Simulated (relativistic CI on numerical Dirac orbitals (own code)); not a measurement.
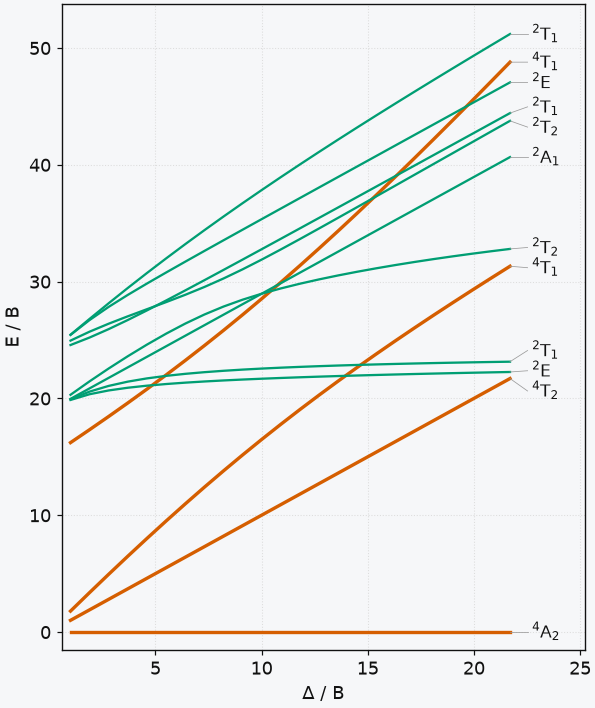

Term energies above the ground term against the cubic field splitting, with B = 690 cm⁻¹, C = 3,440 cm⁻¹. Parametric ligand-field model of a d shell (Racah B and C, crystal field, no spin-orbit coupling), computed by exact diagonalisation. Parity subscripts are left off.

> For which dⁿ configuration and site is this Tanabe–Sugano diagram drawn?

d⁷ in a tetrahedral field (d³ in an octahedral field gives the same diagram). The ground term is ⁴A₂ over the whole range. At Δ/B = 10.0 the lowest spin-allowed transitions from ⁴A₂ go to ⁴T₂ at 6,900 cm⁻¹ (1450 nm), ⁴T₁ at 11,400 cm⁻¹ (879 nm) and ⁴T₁ at 19,700 cm⁻¹ (508 nm).
